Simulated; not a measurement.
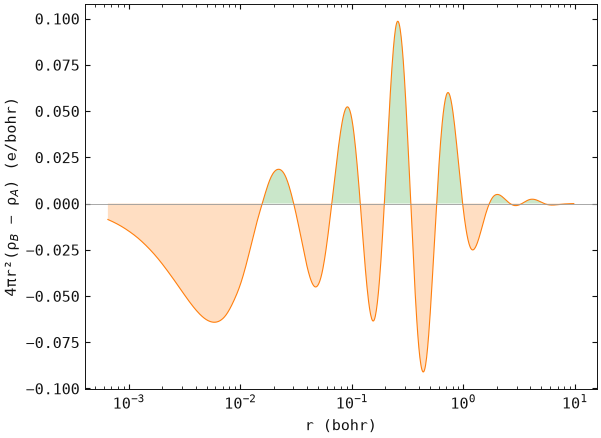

The neutral iridium atom in [Xe] 4f14 5d7 6s2 (high spin) was computed by two methods: LDA (Perdew-Wang); PBEsol. Both runs are scalar-relativistic, spin-polarised and spherical. Computed with the in-house radial solver.

The plot shows the radial density of run B less that of run A; on the logarithmic r axis, areas aren't charges.

A is PBEsol and B is LDA (Perdew-Wang).

How do the two densities differ?

B holds 0.031 electrons more than A where the difference is positive (most at r = 0.26 bohr) and as many fewer where it is negative (most at r = 0.44 bohr), out of 77 electrons.

Of two timed runs behind this, the shorter needed 0.42 s of wall time and the longer 0.43 s, on one thread (processor not recorded).
